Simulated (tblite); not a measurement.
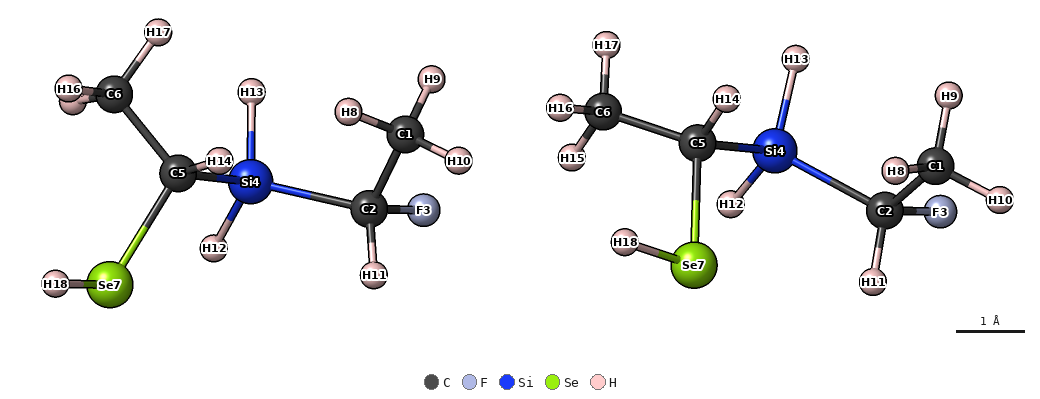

Two geometries of C4H11FSeSi, drawn at one scale. One is the start of a relaxation, the other its converged end. The picture is a ball-and-stick view, seen at a tilt.

Computed with GFN2-xTB geometry optimisation, gas phase (tblite 0.8.0). 

Which geometry has the lower energy?

Answer. The right one is the relaxed one. The energy falls by 12.8 kcal/mol in 183 geometry steps. H17 moves most after the best rigid fit: 1.25 Å. By element the largest moves are H 1.25 Å, Se 1.15 Å, C 0.57 Å, Si 0.47 Å, F 0.06 Å. Among the contacts that change: Se7–H18 1.542 → 1.453 Å, C2–Si4 1.860 → 1.922 Å, C5–Se7 1.943 → 1.992 Å, Si4–C5 1.868 → 1.915 Å. Bond angles that change, for instance: C5–Se7–H18 110.3° → 94.9°, C1–C2–Si4 108.9° → 114.7°, Se7–C5–H14 110.7° → 105.2°. Among other motions, groups turn about Si4–C5 by about 45°, C1–C2 by about 30°. The run took 2.5 s on 1 thread of Arm Neoverse N1, with other jobs on the host.
